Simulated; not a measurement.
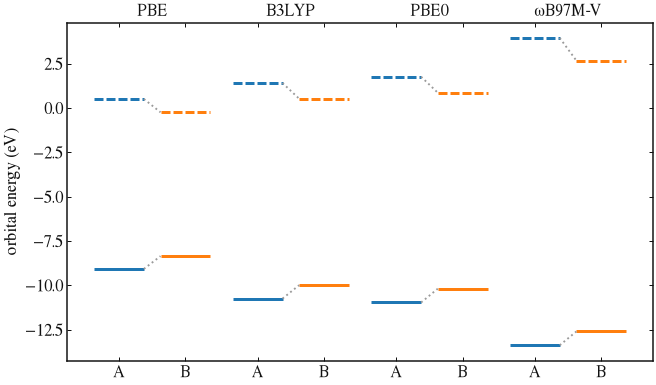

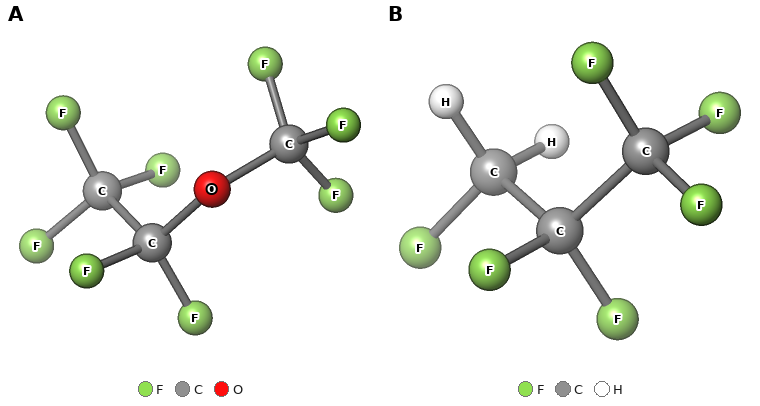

One change: A, C₃F₈O (SMILES FC(F)(F)OC(F)(F)C(F)(F)F), becomes B, C₃H₂F₆ (SMILES FCC(F)(F)C(F)(F)F). CF₃O (bound through O) on C is replaced by CH₂F (bound through C). HOMO (solid) and LUMO (dashed) computed in def2-TZVPP at PBE0-D4/def2-TZVP geometries, both minima by their frequencies, gas phase. Empty levels above zero depend strongly on the basis.

### What does the change do to HOMO and LUMO?

PBE: the HOMO rises by 0.72 eV, the LUMO falls by 0.75 eV, and the separation goes from 9.58 to 8.11 eV. B3LYP: the HOMO rises by 0.76 eV, the LUMO falls by 0.88 eV, and the separation goes from 12.16 to 10.51 eV. PBE0: the HOMO rises by 0.78 eV, the LUMO falls by 0.90 eV, and the separation goes from 12.73 to 11.05 eV. ωB97M-V: the HOMO rises by 0.78 eV, the LUMO falls by 1.28 eV, and the separation goes from 17.33 to 15.27 eV.

### Do the functionals agree on the effect?

They agree on the direction for both levels; the HOMO shift lies between 0.72 and 0.78 eV and the LUMO shift between −1.28 and −0.75 eV, while the separations themselves differ by up to 7.7 eV between functionals.

Caveats: one conformer of each flexible molecule.
